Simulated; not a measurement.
```sh
dft run in.yaml --threads 4 --pin off --events-out ev --progress --plain --max-ram 9574MiB
```

```yaml
crystal:
  periodic: [false, false, false]
  atoms:
    - {symbol: B, position_ang: [-0.323847, 1.038575, -0.475643]}
    - {symbol: O, position_ang: [-0.593370, 1.243148, 0.807402]}
    - {symbol: C, position_ang: [0.659102, 1.888832, 0.293398]}
    - {symbol: H, position_ang: [-0.813268, 0.460723, -1.384990]}
    - {symbol: H, position_ang: [1.556544, 1.475866, 0.744746]}
    - {symbol: H, position_ang: [0.604672, 2.973547, 0.304995]}
basis:
  gaussian: {orbitals: def2-TZVPP}
hamiltonian: {xc: {name: B3LYP}, dispersion: d4}
```

Describe the molecule in this file.

The molecule is CH3BO. The point group is Cs.

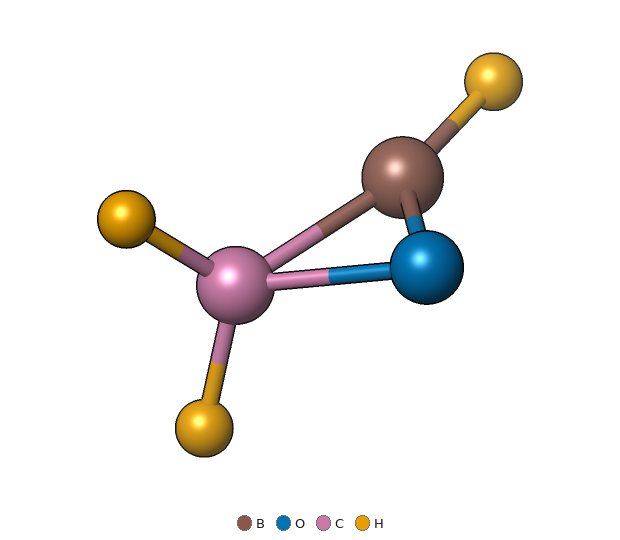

Timing: a run of the B3LYP-D4/def2-TZVPP calculation behind this (6 atoms in its input) took 0.35 s on 4 threads of Intel Xeon 6975P-C. The host was shared with other jobs. The program was a development build.
